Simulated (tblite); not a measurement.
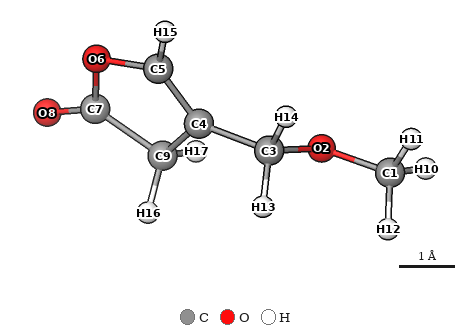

**Figure 1.** The starting structure (ball-and-stick view, seen at a tilt; atoms are numbered from 1 in the order of the input).

# Molecular dynamics, with input and output: C₆H₈O₃

The run: molecular dynamics of C₆H₈O₃, SMILES COCC1=COC(=O)C1. Method and program: GFN2-xTB Langevin dynamics, gas phase (tblite 0.8.0).

### Output
```
t/fs     T/K      E/eV
    0.0   172.7   -792.10557
   25.0   137.0   -791.84300
   50.0   114.3   -791.71389
   75.0   209.7   -791.74690
  100.0   175.9   -791.65186
  125.0   194.0   -791.74083
  150.0   159.2   -791.69741
  175.0   143.2   -791.68426
  200.0   247.1   -791.80951
  225.0   152.6   -791.63479
  250.0   299.2   -791.68438
  275.0   307.7   -791.73264
  300.0   248.0   -791.57495
  325.0   208.0   -791.49603
  350.0   189.7   -791.59741
  375.0   279.6   -791.65806
  400.0   212.2   -791.60824
  425.0   209.2   -791.65239
  450.0   188.8   -791.59367
  475.0   299.2   -791.77140
  500.0   191.6   -791.55310
  525.0   275.5   -791.69067
  550.0   216.9   -791.55942
  575.0   262.9   -791.69280
  600.0   177.1   -791.59796
  625.0   188.8   -791.49626
  650.0   178.7   -791.53735
  675.0   208.1   -791.64043
  700.0   236.6   -791.62000
  725.0   215.5   -791.52613
  750.0   226.9   -791.51305
  775.0   268.1   -791.68107
  800.0   256.9   -791.63504
  825.0   251.4   -791.47130
  850.0   259.6   -791.64126
  875.0   234.4   -791.60289
  900.0   277.8   -791.57104
  925.0   175.6   -791.43139
  950.0   225.5   -791.47662
  975.0   312.6   -791.50130
 1000.0   248.2   -791.47889
```

### Trajectory as extended XYZ (Å, eV, eV/Å), 13 of the 41 frames kept, from step=0 to step=40
```
17
Properties=species:S:1:pos:R:3:forces:R:3 step=0 time_fs=0.0 energy=-792.10557 temperature=172.7
C    -2.8919   -0.2805    0.0168    0.0033   0.0014   0.0002
O    -1.5247   -0.3488    0.3267    0.0046   0.0044  -0.0033
C    -0.7377    0.5187   -0.4617    0.0076   0.0022  -0.0033
C     0.6882    0.3727   -0.0554   -0.0001  -0.0018  -0.0019
C     1.5308    1.3026    0.3878   -0.0028   0.0046  -0.0055
O     2.7793    0.8131    0.6789   -0.0084  -0.0023   0.0011
C     2.7934   -0.5262    0.4421    0.0016  -0.0004   0.0000
O     3.7603   -1.2060    0.6123   -0.0020   0.0000   0.0007
C     1.4182   -0.9340   -0.0548    0.0051  -0.0057   0.0023
H    -3.3945   -0.9812    0.6797    0.0028  -0.0001   0.0002
H    -3.2881    0.7289    0.1827    0.0001  -0.0007   0.0017
H    -3.0791   -0.5643   -1.0266    0.0025  -0.0015   0.0027
H    -0.8517    0.2561   -1.5281    0.0000   0.0012  -0.0017
H    -1.0615    1.5626   -0.3303   -0.0011  -0.0003   0.0045
H     1.4044    2.3574    0.5405   -0.0044   0.0047   0.0021
H     1.4860   -1.3981   -1.0398   -0.0046  -0.0001  -0.0024
H     0.9618   -1.6608    0.6192   -0.0042  -0.0055   0.0026
17
Properties=species:S:1:pos:R:3:forces:R:3 step=3 time_fs=75.0 energy=-791.74690 temperature=209.7
C    -2.8152   -0.3027    0.1127   -0.0805   0.6443  -1.9855
O    -1.4546   -0.2739    0.3613    0.6119   0.4243  -0.2154
C    -0.7451    0.6162   -0.5061    0.7280  -0.6249   0.1476
C     0.7052    0.4270   -0.1827    0.1878   0.2333   0.2536
C     1.5388    1.2754    0.4296   -0.2007   1.1544  -0.5553
O     2.7335    0.7312    0.7915    0.3512   0.2387  -0.0989
C     2.7639   -0.5597    0.4143    0.5567  -1.0393   0.3578
O     3.6611   -1.3184    0.7170   -1.0446   0.9346  -0.6481
C     1.4237   -0.8706   -0.2812    1.0782  -0.1874   0.1116
H    -3.3293   -0.9184    0.7861   -0.3048  -1.0714   0.9032
H    -3.2598    0.6699    0.1553   -0.2684   1.1272   0.4486
H    -3.0300   -0.5879   -0.9425    0.1620  -0.4876   0.3059
H    -0.9155    0.3817   -1.5627   -0.2210  -0.2683  -0.1003
H    -0.9743    1.6661   -0.3687   -0.4795   0.3291   0.3212
H     1.5154    2.3754    0.4833   -0.2349  -0.8387   0.3871
H     1.5797   -1.2320   -1.3105   -0.2164   0.0214   0.4407
H     1.0244   -1.6333    0.3612   -0.6252  -0.5896  -0.0737
17
Properties=species:S:1:pos:R:3:forces:R:3 step=7 time_fs=175.0 energy=-791.68426 temperature=143.2
C    -2.8808   -0.3691    0.1059    0.4967   0.5730  -0.8309
O    -1.4677   -0.2637    0.3444   -1.6760  -0.3500  -0.2056
C    -0.7701    0.5763   -0.5024    1.1262   0.9364   0.0379
C     0.6775    0.3631   -0.0971    0.6863   0.5256  -0.3802
C     1.4510    1.2006    0.6007   -0.7941  -0.6835  -0.3951
O     2.7010    0.7484    0.8839   -0.0077   0.1855   0.2347
C     2.8016   -0.5019    0.3912   -0.4567   0.3296  -0.4122
O     3.7544   -1.1840    0.5121    1.5081  -0.8321   0.3447
C     1.5583   -0.8441   -0.3631   -0.9160   1.6299  -0.6778
H    -3.2057   -1.0164    0.8529   -0.5353  -1.3012   1.3704
H    -3.4631    0.5638    0.2750    0.6792  -0.1461  -0.5400
H    -3.1396   -0.8611   -0.8664    0.4016   0.7305   0.4024
H    -0.9002    0.3610   -1.5798   -0.1220  -0.1491   0.2466
H    -1.0424    1.6648   -0.3319    0.1786  -0.8055  -0.1408
H     1.1486    2.1042    1.0188   -0.0557   1.2775   0.5339
H     1.7729   -0.9697   -1.4227    0.0097  -0.2040  -0.0378
H     1.0577   -1.6674    0.0335   -0.5229  -1.7164   0.4499
17
Properties=species:S:1:pos:R:3:forces:R:3 step=10 time_fs=250.0 energy=-791.68438 temperature=299.2
C    -2.7592   -0.3668    0.1532   -1.1954   0.2178   0.0358
O    -1.4225   -0.3254    0.4151    1.1043   0.0377  -0.8651
C    -0.7570    0.5862   -0.4701    1.0042  -1.3930   0.5568
C     0.6647    0.4075   -0.0834    0.4551  -0.2627  -0.5291
C     1.3591    1.1575    0.7582    0.7939  -1.0068  -0.2191
O     2.6050    0.6423    1.0497    0.1319  -0.1960  -0.4502
C     2.7989   -0.4949    0.2942   -2.4368   1.3424   0.0359
O     3.7969   -1.0913    0.2343    2.3563  -1.1862   0.1797
C     1.5103   -0.7807   -0.4658   -0.5189  -0.8994  -0.3156
H    -3.2141   -1.0822    0.8193   -0.0847  -0.5631  -0.0550
H    -3.2230    0.5780    0.3826   -0.3834   0.8995   0.2355
H    -2.9807   -0.5350   -0.8976   -0.0662  -0.5629  -0.2656
H    -0.8556    0.4022   -1.5446   -0.4857  -0.4378   0.0455
H    -1.0680    1.5640   -0.2485   -0.5691   1.5768   0.2285
H     1.1569    2.0875    1.1832   -0.3225   0.9498   0.6248
H     1.7421   -0.8885   -1.5770   -0.4404   0.1498   1.3321
H     1.0433   -1.7685   -0.0996    0.6573   1.3341  -0.5749
17
Properties=species:S:1:pos:R:3:forces:R:3 step=13 time_fs=325.0 energy=-791.49603 temperature=208.0
C    -2.9193   -0.1914   -0.0466    0.2417  -1.6596   1.0524
O    -1.5521   -0.2531    0.3547   -0.8159  -0.1108   1.0157
C    -0.7016    0.4751   -0.4532    0.1502   0.1278  -1.2587
C     0.7207    0.3681   -0.0050   -1.4217   0.3314   0.6904
C     1.3100    0.9882    1.0149    1.6184  -0.7964  -0.9056
O     2.6416    0.5362    1.1598   -1.1456   0.4264  -0.2778
C     2.8549   -0.4502    0.2280   -0.6750   0.7563   1.3508
O     3.8355   -1.0969    0.2502    1.7603  -0.9005  -0.3515
C     1.6200   -0.6327   -0.5605   -0.0735  -1.2608  -1.7646
H    -3.3619   -1.0025    0.6876    0.1730   2.0543  -1.1483
H    -3.2978    0.8757    0.0040    0.0704  -1.4108   0.0268
H    -3.0114   -0.6643   -1.0526   -0.1325   0.7123   0.2902
H    -0.7943   -0.0122   -1.4519    0.2808   0.6019  -0.1443
H    -1.0188    1.5321   -0.5197    0.0387  -0.0893  -0.0128
H     1.0409    1.8310    1.5794   -0.2390   0.4669   0.6147
H     1.7475   -0.5236   -1.6552    0.2781   0.3506   0.2975
H     1.3014   -1.6949   -0.5345   -0.1083   0.4003   0.5251
17
Properties=species:S:1:pos:R:3:forces:R:3 step=17 time_fs=425.0 energy=-791.65239 temperature=209.2
C    -2.9981   -0.0935    0.0379    0.3104   0.0633  -0.9679
O    -1.6448   -0.0917    0.4146    0.8079  -0.4145  -0.1381
C    -0.6979    0.2601   -0.5947   -0.4700   1.9493   0.2896
C     0.7069    0.1859   -0.0648   -1.1497  -0.4609  -0.6023
C     1.2375    0.8787    0.9279    0.4484  -0.2226   0.8395
O     2.5376    0.5474    1.2104   -0.1784  -0.6767  -0.7240
C     2.8922   -0.4300    0.3122    2.2349   0.4949   0.1378
O     4.0424   -0.8090    0.2318   -1.3561   0.0969   0.1440
C     1.7189   -0.7886   -0.5589    0.8737  -0.5341   0.3038
H    -3.5231   -0.7013    0.7834    0.0566   0.2656  -0.3102
H    -3.3748    0.9425   -0.0037   -0.1233  -0.2281   0.1289
H    -3.0968   -0.5208   -0.9963   -0.1693   0.0696   0.7689
H    -0.7335   -0.3149   -1.4974   -0.4359  -0.9422  -0.4455
H    -0.9566    1.3264   -0.9606    0.4628  -0.8725   0.5820
H     0.8261    1.5129    1.6729   -0.3839   0.5743  -0.0510
H     2.0325   -0.8332   -1.5955   -0.1289   0.7596  -0.4126
H     1.5860   -1.8649   -0.3942   -0.7991   0.0781   0.4571
17
Properties=species:S:1:pos:R:3:forces:R:3 step=20 time_fs=500.0 energy=-791.55310 temperature=191.6
C    -2.9717   -0.2282    0.1019   -0.4325  -0.0417   1.6779
O    -1.6058   -0.0973    0.5162   -1.4283   0.1665  -0.2216
C    -0.7551    0.0442   -0.5738    1.3021  -1.4158   0.3189
C     0.6607    0.0883   -0.0445   -0.6088   2.6377   1.0267
C     1.1440    0.8584    0.9667    0.5575  -2.3519  -1.6937
O     2.4984    0.5576    1.1991   -0.4810   1.1031   0.0755
C     2.9629   -0.2473    0.2141    0.9979  -0.6620   0.7828
O     4.1188   -0.5964    0.0926   -1.4072   0.6349   0.1944
C     1.7661   -0.6860   -0.5600    0.3923  -1.3943  -1.1793
H    -3.5596   -0.3220    1.1027    0.8098   0.3637  -1.7544
H    -3.2945    0.6428   -0.5046    0.0769  -0.2849   0.4990
H    -3.1706   -1.1387   -0.4861    0.3165   0.1265   0.1474
H    -0.7656   -0.8795   -1.1629   -0.2810  -0.3572  -0.3602
H    -1.0380    0.8229   -1.2606   -0.0162   0.8936  -0.0782
H     0.5628    1.4758    1.5680   -0.0938   0.8384   1.0098
H     1.9742   -0.6490   -1.6156   -0.0623   0.2730  -0.6380
H     1.5193   -1.7293   -0.3832    0.3581  -0.5295   0.1928
17
Properties=species:S:1:pos:R:3:forces:R:3 step=23 time_fs=575.0 energy=-791.69280 temperature=262.9
C    -2.9564   -0.2509    0.3669   -1.8527   0.0071   0.2148
O    -1.6657    0.0078    0.7030    1.8476   0.4215   0.5848
C    -0.7957   -0.0878   -0.4234    0.8230  -1.0649   0.8708
C     0.6827    0.0741   -0.0627   -1.9048   0.5310   0.3852
C     1.2136    0.8907    0.8489   -0.4409   0.2104   0.4736
O     2.5536    0.7306    0.9648    1.4463  -0.7281   0.0309
C     2.9536   -0.2858    0.1472    0.9702   0.0391  -0.9190
O     4.0537   -0.7797    0.0800   -0.8642   0.7732   0.5179
C     1.7797   -0.6336   -0.7521   -0.0012  -1.4294   0.0952
H    -3.6455   -0.1464    1.2304    0.7303   0.0979  -0.0233
H    -3.3255    0.4744   -0.3689   -0.0625  -0.2291  -0.3748
H    -3.0766   -1.2836    0.0421   -0.1179  -0.1985  -0.5214
H    -0.9191   -1.1201   -0.8545    0.0304   0.7872  -0.0859
H    -1.0429    0.6955   -1.1107   -0.3700   0.3514  -0.8499
H     0.8681    1.6116    1.5940   -0.3398  -0.4876  -0.6281
H     1.8985   -0.2718   -1.7797    0.2198  -0.0331   0.1658
H     1.6958   -1.7548   -0.8122   -0.1135   0.9519   0.0632
17
Properties=species:S:1:pos:R:3:forces:R:3 step=27 time_fs=675.0 energy=-791.64043 temperature=208.1
C    -2.9629   -0.3282    0.5067    0.5826   1.7476  -0.6986
O    -1.5645   -0.0473    0.6565   -0.1361   0.0924  -1.0736
C    -0.7868   -0.0232   -0.5589   -0.6574   0.0319   0.5578
C     0.6375    0.0910   -0.1468    0.2957  -0.2840   0.3737
C     1.1133    0.8236    0.8676    0.8367  -0.7902  -1.3182
O     2.4774    0.7347    0.9846    1.0901  -0.6337   0.2106
C     2.9879   -0.2220    0.1430   -1.3734   0.1006  -0.6108
O     4.1167   -0.5918    0.0326   -0.1139   0.5083   0.4374
C     1.7666   -0.7758   -0.6569    0.5782   0.0026   0.7193
H    -3.3614    0.1696    1.4068   -0.3201  -0.6223  -0.4749
H    -3.4124    0.1424   -0.4398    0.6349  -0.3385   1.1850
H    -3.1119   -1.3842    0.4359   -0.3020  -0.6729   0.2455
H    -0.9443   -0.9325   -1.1406   -0.0235  -0.2912  -0.0145
H    -1.1059    0.8218   -1.2104    0.1218  -0.1183   0.3577
H     0.6979    1.4484    1.5913   -0.7216   0.7665   0.5048
H     1.9667   -0.7121   -1.7405   -0.2269  -0.3989   0.5705
H     1.7018   -1.8275   -0.2372   -0.2652   0.9000  -0.9717
17
Properties=species:S:1:pos:R:3:forces:R:3 step=30 time_fs=750.0 energy=-791.51305 temperature=226.9
C    -3.0210   -0.2383    0.2067    0.9409  -0.5647  -0.5285
O    -1.6726    0.0010    0.5428    0.4182  -0.0285  -0.0811
C    -0.7937   -0.2200   -0.5303    1.2744   0.3196   0.1029
C     0.6829   -0.0561    0.0033   -1.8394  -0.1145  -0.8797
C     1.1364    0.6777    1.0232   -1.8418  -0.3244  -0.7145
O     2.4627    0.6948    1.1112    1.8654  -0.0996   0.0265
C     3.0130   -0.0920    0.1151   -0.4141  -0.2758   0.5845
O     4.1504   -0.4380    0.0760    0.5828   0.5473   0.0005
C     1.8760   -0.6861   -0.6509   -1.5793   0.0423  -1.8065
H    -3.5467   -0.1040    1.1326   -0.4523  -0.3078   0.2283
H    -3.3119    0.5289   -0.5008   -0.4718   0.0349  -0.4166
H    -3.0987   -1.2723   -0.2574   -0.3259   0.9803   0.5799
H    -0.9952   -1.2362   -0.9553    0.5007   0.3488   0.2643
H    -0.9792    0.5046   -1.4002    0.2562  -0.4799   0.9635
H     0.5252    1.1805    1.7421    0.2251   0.3188   0.1915
H     1.7776   -0.6221   -1.8056    0.7285  -0.0483   1.8201
H     1.8721   -1.7331   -0.3551    0.1325  -0.3483  -0.3350
17
Properties=species:S:1:pos:R:3:forces:R:3 step=33 time_fs=825.0 energy=-791.47130 temperature=251.4
C    -2.9596   -0.1067   -0.1373    0.6559   0.0948  -0.5213
O    -1.6789    0.1363    0.3625    1.0966  -0.0267  -0.4827
C    -0.6618   -0.4707   -0.4665   -1.1275   2.5230   0.7636
C     0.6444   -0.0086   -0.0005    1.3458  -1.5818  -0.1507
C     1.0279    0.6320    1.0987    1.3432  -0.6731  -0.5322
O     2.4486    0.5908    1.2539   -1.9973   1.0503   0.3587
C     2.9679   -0.0788    0.2444   -0.2552  -1.6189   0.0250
O     4.1321   -0.3092    0.1688    0.9426   0.1502  -0.4272
C     1.8516   -0.7290   -0.6040    0.2615   1.0951   1.4776
H    -3.6513    0.4842    0.4063   -0.5856   0.3892   0.8106
H    -3.0265    0.2412   -1.1785   -0.0596  -0.4712  -0.0977
H    -3.1168   -1.1604    0.0087   -0.7610  -0.5849  -0.4201
H    -0.7329   -1.5116   -0.5111   -0.1407  -1.9469   0.4765
H    -0.7713   -0.1625   -1.4928   -0.3476   0.5517  -0.8338
H     0.4309    1.0360    1.8699   -0.0503   0.5382   0.3388
H     2.1172   -0.6998   -1.6259   -0.1913   0.6276  -1.2162
H     1.8337   -1.7975   -0.3978   -0.1295  -0.1168   0.4312
17
Properties=species:S:1:pos:R:3:forces:R:3 step=37 time_fs=925.0 energy=-791.43139 temperature=175.6
C    -2.9377    0.1869   -0.1492    1.5609   0.2849   2.3806
O    -1.5416    0.1323    0.2939   -1.8432  -1.1054  -1.3113
C    -0.6861   -0.4344   -0.6860    0.4937  -0.0244   1.7749
C     0.6415   -0.2356   -0.0337    0.8298  -0.2067  -0.4136
C     0.9418    0.5695    0.9599    0.9293   1.9653   1.4725
O     2.3320    0.6669    1.2661   -1.4110  -1.3671  -1.3779
C     2.9501   -0.2008    0.4008    0.8738   0.2493   0.3502
O     4.1421   -0.3517    0.3997   -0.5342  -0.0491  -0.0316
C     1.9332   -0.8309   -0.5334   -1.4713  -1.0815   2.0258
H    -3.3750    0.6243    0.7472   -0.4524   0.1375  -0.2537
H    -3.0181    0.8029   -0.9863   -0.1496   1.2162  -1.3123
H    -3.4168   -0.7373   -0.3649    0.0670  -1.1140  -0.0072
H    -0.8386   -1.5298   -0.8891   -0.2786   0.8911  -0.0051
H    -0.6971    0.2025   -1.5516   -0.2295  -0.0765  -0.9670
H     0.3825    1.3208    1.5275    0.0666  -0.7726  -0.3016
H     2.0304   -0.5429   -1.5150    0.7909   0.6560  -2.2826
H     1.8001   -1.9319   -0.5323    0.7578   0.3969   0.2597
17
Properties=species:S:1:pos:R:3:forces:R:3 step=40 time_fs=1000.0 energy=-791.47889 temperature=248.2
C    -2.9649    0.3960   -0.2792   -0.0060  -1.8495  -0.9795
O    -1.6668    0.0528    0.2093    0.8984   0.1007  -1.3326
C    -0.5976   -0.3967   -0.7467   -1.6045   1.0188   0.8026
C     0.7018   -0.1314   -0.0643   -0.3249  -0.9753  -1.0396
C     0.9859    0.5649    1.0137   -1.5410   0.5595   0.6025
O     2.2846    0.5110    1.3663    0.8354   0.5120   0.6574
C     2.9651   -0.2245    0.4806    0.5272  -0.8751  -0.6937
O     4.1237   -0.5285    0.5846   -0.4719   0.3868  -0.0026
C     1.9821   -0.6848   -0.6067    0.0306   2.3954  -0.7736
H    -3.5394    0.7806    0.5961    0.5643  -0.2359  -0.9122
H    -3.0021    1.0485   -1.1950    0.3889  -0.0312   1.1012
H    -3.4221   -0.5896   -0.6718    0.0900   1.1262   0.7003
H    -0.7285   -1.4744   -1.0268    0.0063   0.7582   0.3241
H    -0.6078    0.2294   -1.6708   -0.3715  -0.3633   0.3676
H     0.2576    1.1150    1.6086    0.6490  -0.1866   0.0175
H     2.1666   -0.2388   -1.6396    0.1838  -0.2389   1.1855
H     1.9729   -1.7050   -0.7706    0.1460  -2.1019  -0.0249
```

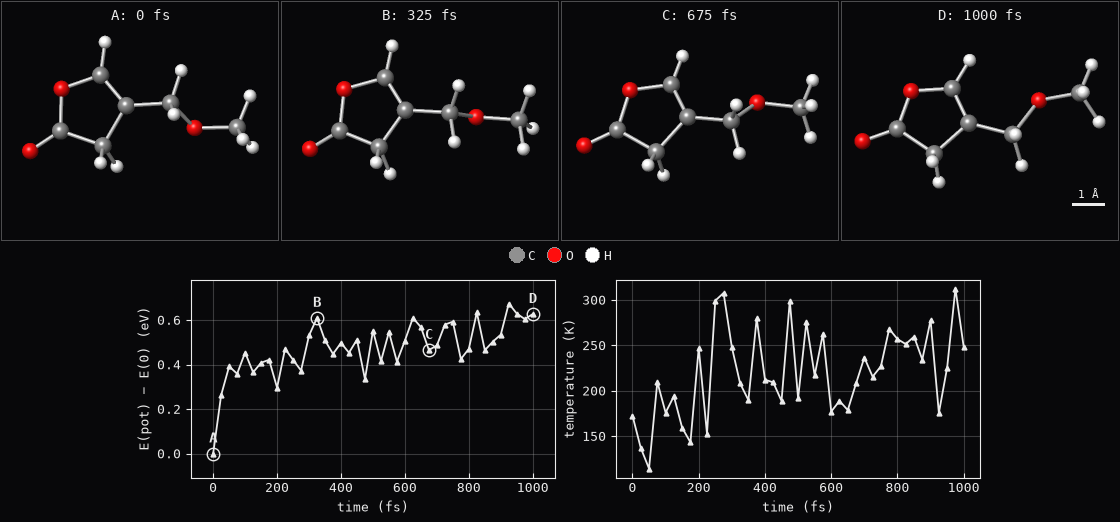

**Figure 2.** Frames of the molecular dynamics (ball-and-stick, seen at a tilt) above the curves, on which the letters mark them. The trajectory kept here has 41 frames over 1000 fs. The temperature starts at 173 K, ranges from 114 to 313 K and averages 233 K over the second half. The potential energy ends 0.627 eV above its first value. After an unweighted best fit of the last frame on the first, the root-mean-square displacement is 1.22 Å, and H10 has moved furthest (2.08 Å).

The run was set up as follows.

### Input
```
{"job": {"kind": "md", "xc": "GFN2-xTB", "basis": "xTB", "temperature": 200, "steps": 2000, "every": 50}, "charge": 0, "multiplicity": 1}
C     -2.891932    -0.280493     0.016807
O     -1.524672    -0.348766     0.326664
C     -0.737708     0.518718    -0.461653
C      0.688219     0.372734    -0.055428
C      1.530775     1.302560     0.387848
O      2.779285     0.813094     0.678935
C      2.793362    -0.526250     0.442065
O      3.760287    -1.206033     0.612333
C      1.418150    -0.934016    -0.054800
H     -3.394503    -0.981244     0.679749
H     -3.288131     0.728879     0.182711
H     -3.079128    -0.564302    -1.026611
H     -0.851718     0.256073    -1.528148
H     -1.061540     1.562556    -0.330335
H      1.404415     2.357421     0.540544
H      1.486040    -1.398135    -1.039811
H      0.961802    -1.660767     0.619221
```

The first line tells a small driver script what to run in tblite; the rest is the geometry in Å.

Launch command:
```bash
OMP_NUM_THREADS=1 python <driver script> task.json out
```

### Results in brief

```json
{"quantity": "outcome", "value": "finished"}
{"quantity": "mean temperature over the second half", "value": "233 K"}
{"quantity": "trajectory", "value": "41 frames kept, 1000 fs"}
{"quantity": "hardware", "value": "1 CPU thread, shared host"}
{"quantity": "wall time", "value": "42 s"}
{"quantity": "peak memory", "value": "0.18 GiB"}
```
